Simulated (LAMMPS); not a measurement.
# From melt to solid: 79TiO₂–21SiO₂ (mol %) glass

99 atoms are held at 4000 K as a melt and then, over the shaded 74 ps, cooled to 300 K at 50 K/ps at fixed volume, with the pair potential of Pedone and co-workers (2006) in LAMMPS; after 10 ps more at zero pressure the cell has 3.07 g/cm³. Dots are single snapshots, and so few atoms make the temperature jump about.

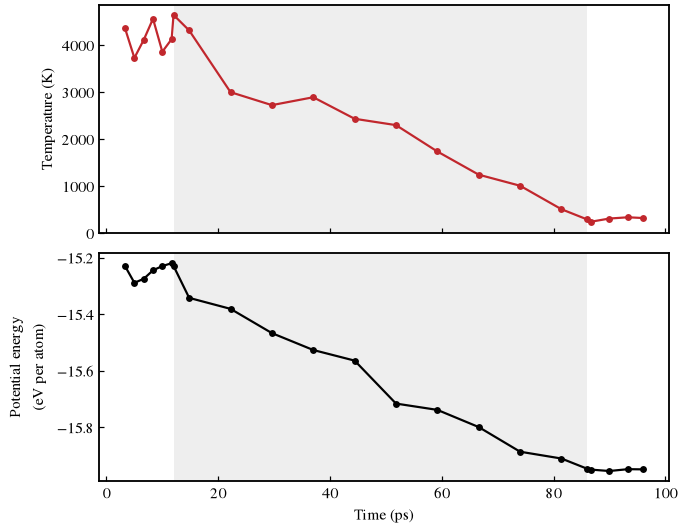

From the melt to the end the potential energy falls by 0.70 eV per atom. Atoms that swing about fixed places lose 3/2 k_B of it for each kelvin, 0.50 eV from the mean 4173 K of the melt to 324 K; the other 0.20 eV goes with the change of structure, and with the wider swings of a melt. 50 K/ps is 5 × 10¹³ K/s, many orders of magnitude faster than glass is made in practice.

Values given without a source come from calculations.

The run (LAMMPS, preparing the cell, Ti26Si7O66, 99 atoms) took 24 s on 1 thread of Arm Neoverse V1, shared host.
